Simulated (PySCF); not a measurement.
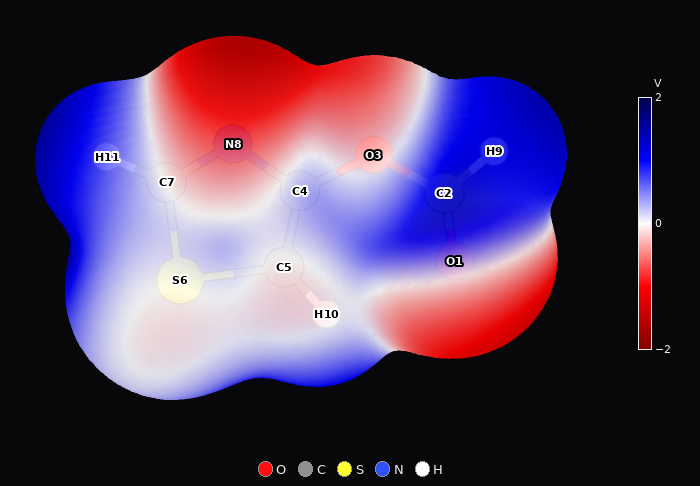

C$_{4}$H$_{3}$NO$_{2}$S (SMILES O=COc1cscn1). The molecular electrostatic potential painted on the density surface at 0.002 e/bohr³, seen at a tilt; the colour scale runs from red (negative) to blue (positive).

Geometry: GFN2-xTB.

Method: wB97X-D/def2-SVPD, SCF density, gas phase (PySCF 2.14.0).

```xyz
11

O     2.1961   -1.3620   -0.0562
C     2.2718   -0.1824    0.1147
O     1.2807    0.6961    0.1750
C    -0.0316    0.3264    0.0401
C    -0.5539   -0.9206   -0.1636
S    -2.2630   -0.8161   -0.2557
C    -2.1321    0.8939   -0.0133
N    -0.9359    1.3331    0.1211
H     3.2160    0.3695    0.2529
H    -0.0432   -1.8557   -0.2593
H    -2.9996    1.5206    0.0184
```

Q: Describe the electrostatic potential map.

A: The most negative region (about −1.5 V, or −35 kcal/mol for a unit charge) lies over N8, the most positive (about +1.5 V, or +35 kcal/mol for a unit charge) over S6, C7 and H11. N8 is a likely acceptor of a hydrogen bond.

Cost: the TDDFT wB97X-D/def2-SVPD run behind this (11 atoms in its input) took 2 min of wall time on one thread of Intel Xeon at 2.5 GHz, with a peak memory of 0.82 GiB. The host was shared with other jobs, which can slow a run.
